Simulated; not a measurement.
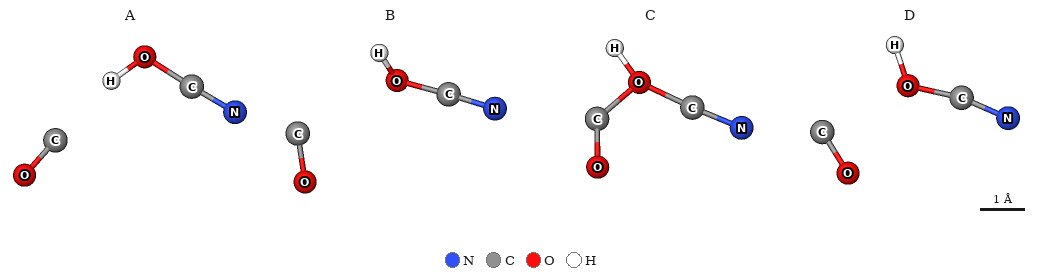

4 geometries from one relaxation of C2HNO2, in shuffled order. A ball-and-stick model, seen from a free direction.

The run was meant to prepare an end point of a later path (hydrogen shift) calculation, from a guessed geometry; whether the relaxed structure still is that end point isn't judged here.

Theory: RKS PBE0-D4/def2-SVP. (no spin polarisation; force threshold 0.02 eV/Å; at most 50 steps)

Order the frames from highest to lowest energy.

Answer. C, D, B, A. They are steps 0, 5, 24, 38, at +579.6 kJ/mol, +53.4 kJ/mol, +19.3 kJ/mol relative to the last. Over 34 accepted moves (38 points after the start) the energy falls by 579.6 kJ/mol. Largest force component: 8.1 eV/Å at the start, 0.0032 eV/Å at the end. The line search rejected the trial steps at points 12, 25, 29, 36 of the run, counted from 0. The largest move after the best rigid fit is that of an O atom, 1.24 Å. By element the largest moves are O 1.24 Å, H 0.86 Å, C 0.76 Å, N 0.50 Å. Near-neighbour distances that change, for instance: C–O 1.324 → 2.942 Å, C–C 2.221 → 3.449 Å, C–O 1.210 → 1.123 Å, C–N 1.225 → 1.161 Å. Bonds break: C–O (1.32 → 2.94 Å). Bond angles that change, for instance: C–O–H 150.3° → 109.3°.

Run time: the PBE0-D4/def2-SVP relaxation behind this (6 atoms in its input) took 49 s on one thread (processor not recorded). Command: `dft run input.yaml --threads 1 --pin off --max-ram 2048MiB --backend cpu --events-out ev --progress --plain --runs-dir out`. The program was a development build.
